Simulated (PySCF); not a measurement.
## Electronic structure of C₈H₆F (doublet) in real space

The calculation's input:

```
{"job": {"kind": "epr", "basis": "pcH-1"}, "charge": 0, "multiplicity": 2}
F      0.492639     2.580705    -0.112429
C      0.586847     1.251572     0.041819
C      1.413912     0.440053    -0.619142
C      1.186055    -0.943040    -0.175195
C     -0.223903    -1.467717    -0.313128
C     -1.335754    -0.731861    -0.844790
C     -1.543390     0.368728    -0.097435
C     -0.424747     0.530255     0.911130
C      0.195825    -0.867464     0.976152
H      2.137583     0.730541    -1.357124
H      2.003339    -1.647985    -0.174770
H     -1.895922    -1.027401    -1.712892
H     -2.258171     1.149464    -0.290994
H     -0.678627     1.032449     1.841293
H      0.339901    -1.390310     1.905592
```

Command:

```sh
OMP_NUM_THREADS=1 python probes_run.py task.json out
```

Geometry: GFN2-xTB.

Theory: UKS B3LYP, pcH-1 on C F H, non-relativistic, mean-field spin-orbit, GIAO in PySCF 2.14.0, density-fitted response routines.

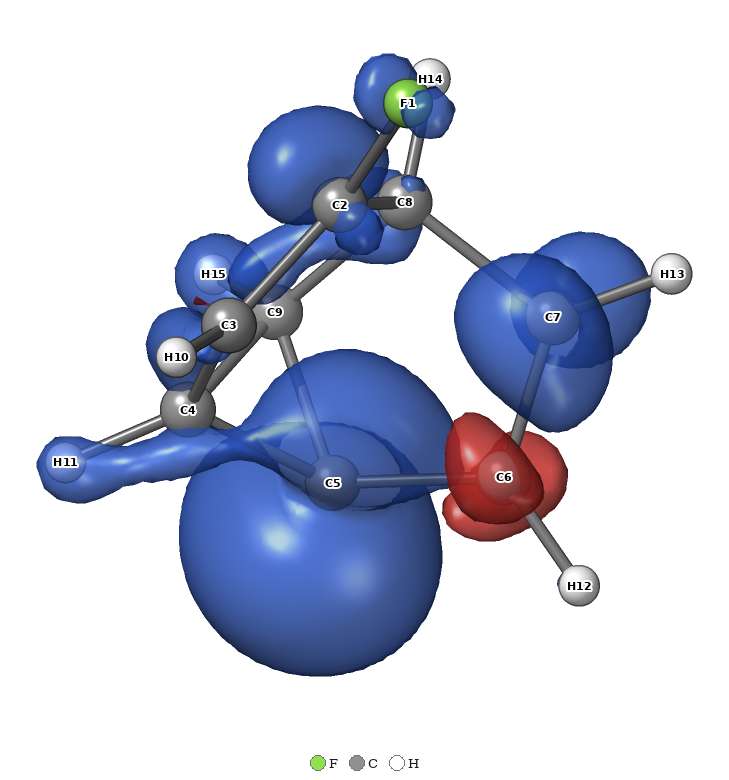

Figure 1. Isosurfaces of the spin density at +0.02 (blue) and −0.02 e/Å³ (red), seen at an oblique angle.

Which atoms carry the spin?

Answer. The unpaired spin (1 electron) lies mostly on C5 (about 0.7) and C7 (about 0.1), in electrons by Hirshfeld's partition.

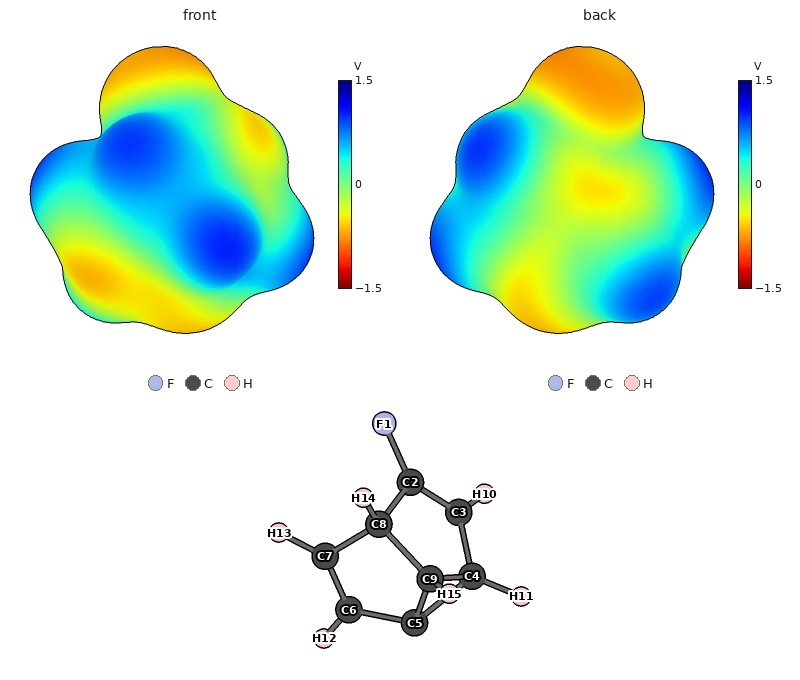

Figure 2. The electrostatic potential painted on the density surface at 0.002 e/bohr³, seen from the front and from behind; the colour scale runs from red (negative) to blue (positive). The bare structure is drawn below in the same view.

Which sites attract a positive test charge, and which a negative one?

Answer. A positive charge is drawn to the negative regions and a negative charge to the positive ones. The most negative region (about −0.8 V) lies over F1, the most positive (about +1.0 V) over the H atoms.

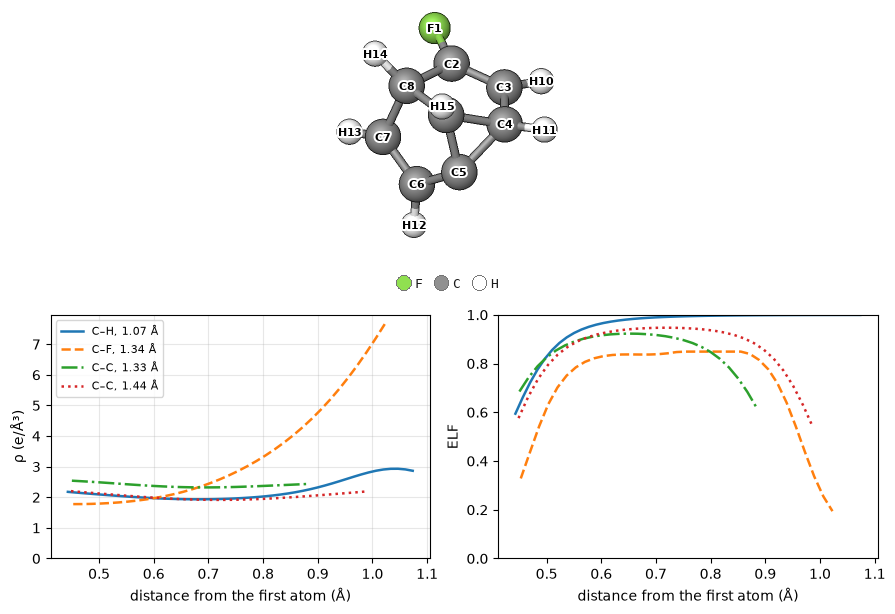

Figure 3. Total electron density and electron localisation function along straight lines between neighbouring atoms. The curves leave out the atomic cores. The structure is drawn too.

What can be read from the curves?

Answer. C–H (1.07 Å): the density is about 2 e/Å³ at the midpoint; the ELF climbs to about 1 towards the hydrogen, as it does in any bond to H (a covalent bond by its length).
C–F (1.34 Å): ρ at the midpoint is about 2.3 e/Å³; the ELF peaks at about 0.85 between the atoms: a shared but strongly polarised pair.
C–C (1.33 Å): ρ at the midpoint is about 2.3 e/Å³; the ELF peaks at about 0.90 between the atoms; a multiple bond.
C–C (1.44 Å): ρ at the midpoint is about 1.9 e/Å³; the ELF peaks at about 0.95 between the atoms, as expected for a covalent bond.

Cost: the PySCF run behind this (15 atoms in its input) took 2.9 min of wall time on one thread of Intel Xeon at 2.5 GHz, with a peak memory of 1 GiB. The host was shared with other jobs, which can slow a run.
